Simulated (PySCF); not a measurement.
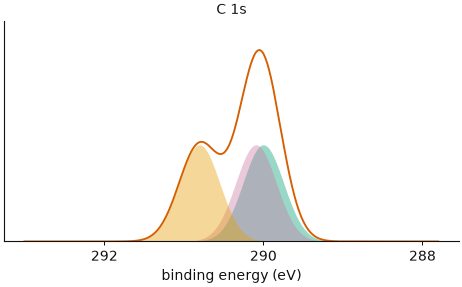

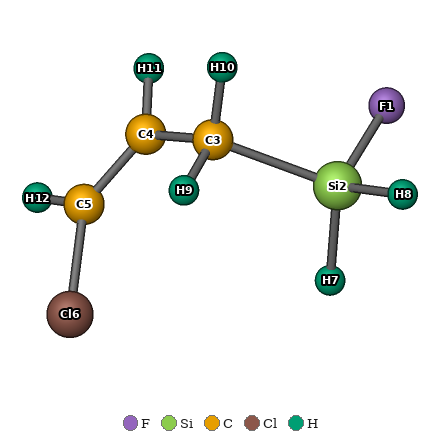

Simulated XPS of C₃H₆ClFSi, SMILES F[SiH2]C/C=C\Cl. Vertical core-electron binding energies by ΔSCF (PBE, pcX-2 on the ionised atom, pcseg-1 elsewhere, spin-free X2C; PySCF 2.14.0, at a PBE0-D3(BJ)/def2-SVP geometry (no frequency check)), gas phase, against the vacuum level. One atom of each kind was ionised; within a panel, areas follow the number of like atoms, Gaussians of 0.6 eV full width. Only the regions named are shown. Lines closer than the width merge in the curve.

Which atoms give which peak?

| level | atoms | binding energy (eV) |
| --- | --- | --- |
| C 1s | C5 | 290.8 |
| C 1s | C4 | 290.1 |
| C 1s | C3 | 290.0 |

How large is the chemical shift across the C 1s region?

0.8 eV, from C3 at 290.0 eV to C5 at 290.8 eV.

Caveats: one conformer of a flexible molecule.

The PySCF run behind this (12 atoms in its input) took 35 s of wall time on one thread of Arm Neoverse V1, with a peak memory of 0.69 GiB. The host was shared with other jobs.
